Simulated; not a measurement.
# Geometry relaxation, with input and output: C2H2O

System: C2H2O, SMILES C#CO.
Method: SVWN5/def2-TZVP, RKS.

The geometry comes from this level: PBE0-D4/def2-TZVP. Figures and captions count atoms from 1; the log counts them from 0 in places.

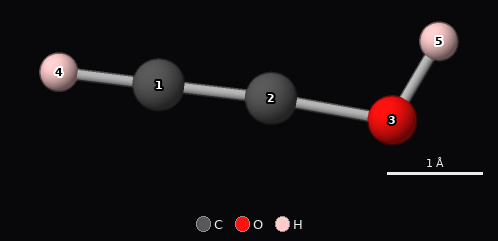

*The input geometry (ball-and-stick view, seen on its broad side; atoms are numbered from 1 in the order of the input).*

Input:
```yaml
crystal:
  periodic: [false, false, false]
  atoms:
    - symbol: C
      position_ang: [-1.027960, 0.038650, -0.424070]
    - symbol: C
      position_ang: [0.009820, -0.053000, 0.166870]
    - symbol: O
      position_ang: [1.097770, -0.176120, 0.869910]
    - symbol: H
      position_ang: [-1.945390, 0.121870, -0.953240]
    - symbol: H
      position_ang: [1.865760, 0.068610, 0.340550]
basis:
  gaussian: {orbitals: def2-TZVP}
hamiltonian: {xc: {name: SVWN5}}
output: {orbitals: {seedname: orbitals}}
relax: {f_tol: 0.002}
```

Machine: 1 thread of Arm Neoverse V2, 24 GiB of memory available, shared host.

Run as:
```bash
dft run in.yaml --threads 1 --pin off --max-ram 3480MiB --events-out events.jsonl --progress --plain --runs-dir runs
```

The program's output:
```
The last accepted step is kept in runs//last_step.txt (removed where the run ends without a failure and the disk answers)
Functional definition: SVWN5
  name "SVWN5"
  exchange = slater_x
  correlation = vwn5_c
599 factors; their error is unknown
mean field evaluation 1: about -4110.4540 eV, gradient 6.2e1 eV
mean field evaluation 2: about -4102.2558 eV, gradient 8.3e1 eV
mean field evaluation 4: about -4118.3400 eV, gradient 1.2e1 eV
mean field evaluation 8: about -4118.6390 eV, gradient 3.9e-1 eV
mean field evaluation 16: about -4118.6391 eV, gradient 1.2e-5 eV
mean field -4118.63914253 eV, -151.3571967742 hartree, gradient 1.2e-5 eV, S^2 0.000000; 0 other end points of the search recorded, 0 dependent functions left out
the calculation of the forces begins
reference -4118.63917050 eV, -151.3571978021 hartree; 11, 11 occupied and 94, 94 virtual orbitals, 599 factors
relax step   1: F+E_penalty+E_count = -4118.63914253 eV  Δ(F+E_penalty+E_count) = +0.000e0 eV  max|allowed force component| = 8.476e-1 eV/Å  Δτ_max = 0.0000 Å  (26 SCF iters, accepted)
these checks for a lower state are left out or cut short: starts, cluster_reference, orbital_swaps, neighbouring_geometries, increment
599 factors; their error is unknown
mean field -4118.64829268 eV, -151.3575330361 hartree, gradient 1.3e-5 eV, S^2 0.000000; 0 other end points of the search recorded, 0 dependent functions left out
the calculation of the forces begins
reference -4118.64832080 eV, -151.3575340694 hartree; 11, 11 occupied and 94, 94 virtual orbitals, 599 factors
relax step   2: F+E_penalty+E_count = -4118.64829268 eV  Δ(F+E_penalty+E_count) = -9.150e-3 eV  max|allowed force component| = 2.655e-1 eV/Å  Δτ_max = 0.0106 Å  (32 SCF iters, accepted)
these checks for a lower state are left out or cut short: starts, cluster_reference, orbital_swaps, neighbouring_geometries, increment
599 factors; their error is unknown
mean field -4118.64913296 eV, -151.3575639155 hartree, gradient 1.3e-5 eV, S^2 0.000000; 0 other end points of the search recorded, 0 dependent functions left out
the calculation of the forces begins
reference -4118.64916113 eV, -151.3575649510 hartree; 11, 11 occupied and 94, 94 virtual orbitals, 599 factors
relax step   3: F+E_penalty+E_count = -4118.64913296 eV  Δ(F+E_penalty+E_count) = -8.403e-4 eV  max|allowed force component| = 4.264e-2 eV/Å  Δτ_max = 0.0046 Å  (32 SCF iters, accepted)
these checks for a lower state are left out or cut short: starts, cluster_reference, orbital_swaps, neighbouring_geometries, increment
599 factors; their error is unknown
mean field evaluation 32: about -4118.6612 eV, gradient 2.8e-4 eV
mean field -4118.64921373 eV, -151.3575668840 hartree, gradient 1.3e-5 eV, S^2 0.000000; 0 other end points of the search recorded, 0 dependent functions left out
the calculation of the forces begins
reference -4118.64924192 eV, -151.3575679200 hartree; 11, 11 occupied and 94, 94 virtual orbitals, 599 factors
relax step   4: F+E_penalty+E_count = -4118.64921373 eV  Δ(F+E_penalty+E_count) = -8.078e-5 eV  max|allowed force component| = 4.911e-2 eV/Å  Δτ_max = 0.0038 Å  (32 SCF iters, accepted)
these checks for a lower state are left out or cut short: starts, cluster_reference, orbital_swaps, neighbouring_geometries, increment
599 factors; their error is unknown
mean field -4118.64935381 eV, -151.3575720317 hartree, gradient 1.3e-5 eV, S^2 0.000000; 0 other end points of the search recorded, 0 dependent functions left out
the calculation of the forces begins
reference -4118.64938200 eV, -151.3575730675 hartree; 11, 11 occupied and 94, 94 virtual orbitals, 599 factors
relax step   5: F+E_penalty+E_count = -4118.64935381 eV  Δ(F+E_penalty+E_count) = -1.401e-4 eV  max|allowed force component| = 5.996e-3 eV/Å  Δτ_max = 0.0056 Å  (32 SCF iters, accepted)
these checks for a lower state are left out or cut short: starts, cluster_reference, orbital_swaps, neighbouring_geometries, increment
599 factors; their error is unknown
mean field -4118.64936004 eV, -151.3575722607 hartree, gradient 1.3e-5 eV, S^2 0.000000; 0 other end points of the search recorded, 0 dependent functions left out
the calculation of the forces begins
reference -4118.64938823 eV, -151.3575732966 hartree; 11, 11 occupied and 94, 94 virtual orbitals, 599 factors
relax step   6: F+E_penalty+E_count = -4118.64936004 eV  Δ(F+E_penalty+E_count) = -6.231e-6 eV  max|allowed force component| = 3.116e-3 eV/Å  Δτ_max = 0.0014 Å  (33 SCF iters, accepted)
these checks for a lower state are left out or cut short: starts, cluster_reference, orbital_swaps, neighbouring_geometries, increment
599 factors; their error is unknown
mean field -4118.64936141 eV, -151.3575723109 hartree, gradient 1.3e-5 eV, S^2 0.000000; 0 other end points of the search recorded, 0 dependent functions left out
the calculation of the forces begins
reference -4118.64938960 eV, -151.3575733468 hartree; 11, 11 occupied and 94, 94 virtual orbitals, 599 factors
relax step   7: F+E_penalty+E_count = -4118.64936141 eV  Δ(F+E_penalty+E_count) = -1.368e-6 eV  max|allowed force component| = 1.478e-3 eV/Å  Δτ_max = 0.0006 Å  (33 SCF iters, accepted)
599 factors; their error is unknown
mean field evaluation 64: about -4118.6494 eV, gradient 1.3e-5 eV
```

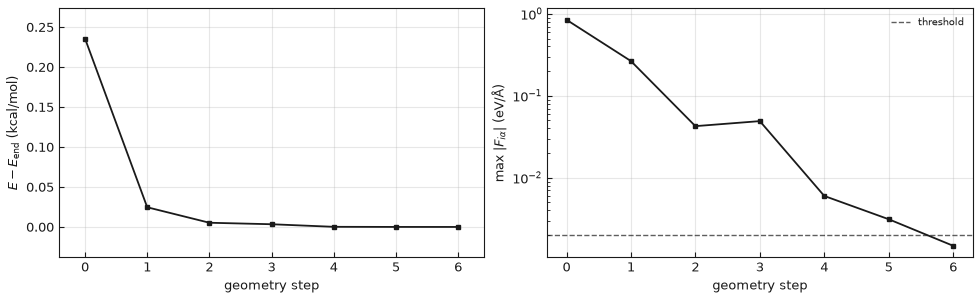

*Progress of the relaxation, step by step (the first geometry is step 0 here and step 1 in the log).*

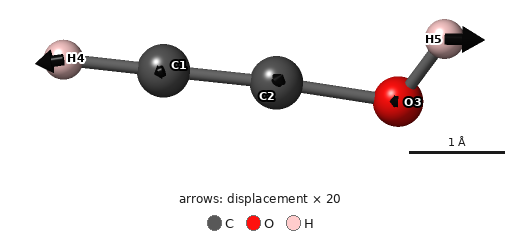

*The starting structure with the displacements as black arrows, magnified 20 times (ball-and-stick view, seen at a tilt). The two geometries are laid on each other by the best rigid fit.*

After 6 geometry steps the energy has fallen by 0.24 kcal/mol. Largest force component: 0.85 eV/Å at the start, 0.0015 eV/Å at the end. The largest move after the best rigid fit is that of H5, 0.021 Å. By element the largest moves are H 0.021 Å, C 0.006 Å, O 0.005 Å. Distances before and after: O3–H5 0.964 → 0.977 Å, C1–H4 1.062 → 1.072 Å, C1–C2 1.198 → 1.205 Å, C2–O3 1.301 → 1.294 Å. (Atoms are counted from 1 in the order of the input.)

```
mean field -4118.64936141 eV, -151.3575723109 hartree, gradient 1.3e-5 eV, S^2 0.000000; 1 other end points of the search recorded, 0 dependent functions left out
the calculation of the forces begins
reference -4118.64938960 eV, -151.3575733468 hartree; 11, 11 occupied and 94, 94 virtual orbitals, 599 factors
Total energy: -4118.64938960 eV, -151.3575733468 hartree
Atom 0 at    -1.033463     0.038103    -0.424001 Å, force     0.001478    -0.000122     0.000817 eV/Å
Atom 1 at     0.014975    -0.051370     0.163321 Å, force     0.000431    -0.000013     0.000165 eV/Å
Atom 2 at     1.093682    -0.175879     0.867970 Å, force    -0.000800     0.000343    -0.001299 eV/Å
Atom 3 at    -1.960498     0.121508    -0.956590 Å, force    -0.000302     0.000006    -0.000109 eV/Å
Atom 4 at     1.885304     0.067647     0.349320 Å, force    -0.000807    -0.000215     0.000426 eV/Å
Dipole moment:     0.339103     0.087601    -0.170471 e Å
```

Trajectory as extended XYZ (Å, eV, eV/Å), 7 frames, from step=1 to step=7:
```
5
Properties=species:S:1:pos:R:3:forces:R:3 step=1 energy=-4118.63914
C    -1.0280    0.0386   -0.4241   -0.2995   0.0199  -0.1501
C     0.0098   -0.0530    0.1669    0.8476  -0.0855   0.5154
O     1.0978   -0.1761    0.8699   -0.7518  -0.1133   0.1279
H    -1.9454    0.1219   -0.9532   -0.3401   0.0306  -0.1952
H     1.8658    0.0686    0.3406    0.5438   0.1484  -0.2979
5
Properties=species:S:1:pos:R:3:forces:R:3 step=2 energy=-4118.64829
C    -1.0309    0.0386   -0.4249    0.0492  -0.0103   0.0466
C     0.0129   -0.0535    0.1694    0.1237  -0.0145   0.0813
O     1.0971   -0.1768    0.8717   -0.2655  -0.0183  -0.0220
H    -1.9550    0.1224   -0.9578   -0.0793   0.0070  -0.0452
H     1.8758    0.0692    0.3416    0.1719   0.0361  -0.0607
5
Properties=species:S:1:pos:R:3:forces:R:3 step=3 energy=-4118.64913
C    -1.0310    0.0386   -0.4247   -0.0134  -0.0042   0.0090
C     0.0135   -0.0534    0.1691    0.0108   0.0008   0.0005
O     1.0950   -0.1767    0.8709   -0.0157   0.0123  -0.0426
H    -1.9577    0.1223   -0.9583    0.0067  -0.0006   0.0038
H     1.8802    0.0692    0.3430    0.0116  -0.0083   0.0292
5
Properties=species:S:1:pos:R:3:forces:R:3 step=4 energy=-4118.64921
C    -1.0324    0.0383   -0.4243   -0.0117  -0.0041   0.0094
C     0.0123   -0.0535    0.1690    0.0491   0.0091  -0.0138
O     1.0951   -0.1760    0.8686   -0.0317  -0.0039   0.0026
H    -1.9583    0.1224   -0.9586   -0.0035  -0.0010   0.0021
H     1.8833    0.0688    0.3453   -0.0022  -0.0001  -0.0003
5
Properties=species:S:1:pos:R:3:forces:R:3 step=5 energy=-4118.64935
C    -1.0328    0.0384   -0.4248   -0.0060  -0.0017   0.0035
C     0.0146   -0.0517    0.1643    0.0059   0.0021  -0.0048
O     1.0938   -0.1759    0.8682   -0.0009  -0.0005   0.0012
H    -1.9604    0.1214   -0.9564    0.0014   0.0004  -0.0009
H     1.8849    0.0678    0.3488   -0.0004  -0.0004   0.0010
5
Properties=species:S:1:pos:R:3:forces:R:3 step=6 energy=-4118.64936
C    -1.0335    0.0380   -0.4237   -0.0031   0.0005  -0.0024
C     0.0148   -0.0516    0.1638    0.0026   0.0005  -0.0006
O     1.0938   -0.1759    0.8680   -0.0001  -0.0002   0.0005
H    -1.9601    0.1217   -0.9570    0.0004  -0.0005   0.0017
H     1.8850    0.0678    0.3488    0.0002  -0.0003   0.0009
5
Properties=species:S:1:pos:R:3:forces:R:3 step=7 energy=-4118.64936
C    -1.0335    0.0381   -0.4240    0.0015  -0.0001   0.0008
C     0.0150   -0.0514    0.1633    0.0004   0.0000   0.0002
O     1.0937   -0.1759    0.8680   -0.0008   0.0003  -0.0013
H    -1.9605    0.1215   -0.9566   -0.0003   0.0000  -0.0001
H     1.8853    0.0676    0.3493   -0.0008  -0.0002   0.0004
```

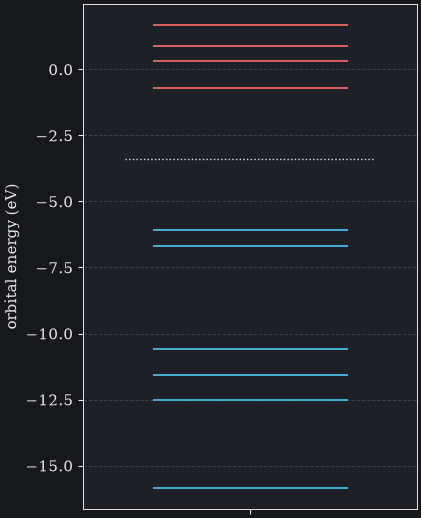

*Orbital energies near the frontier; the dotted line parts filled from empty levels, and levels within 0.02 eV of each other stand side by side.*

Highest filled −6.10 eV, lowest empty −0.72 eV, 5.38 eV apart.

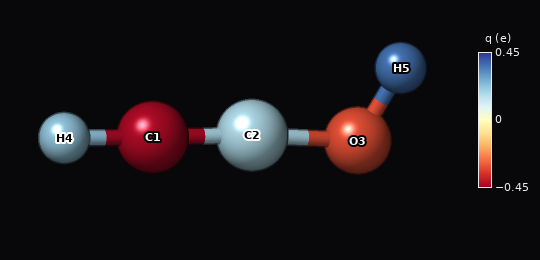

*Mulliken charges, as the colour of each atom (ball-and-stick view, seen at a tilt; atoms are numbered from 1 in the order of the input).*

By element: C −0.43 to +0.17, O −0.31 and H +0.21 to +0.36 e.

Summary:

| quantity | value |
| --- | --- |
| outcome | converged |
| total energy | −151.357573 hartree |
| basis functions | 105 |
| largest force | 0.002 eV/Å |
| SCF solution under orbital rotations | stable |
| HOMO | −6.10 eV |
| LUMO | −0.72 eV |
| dipole moment | 1.87 D |
| wall time | 8.4 s |
| peak memory | 0.13 GiB |
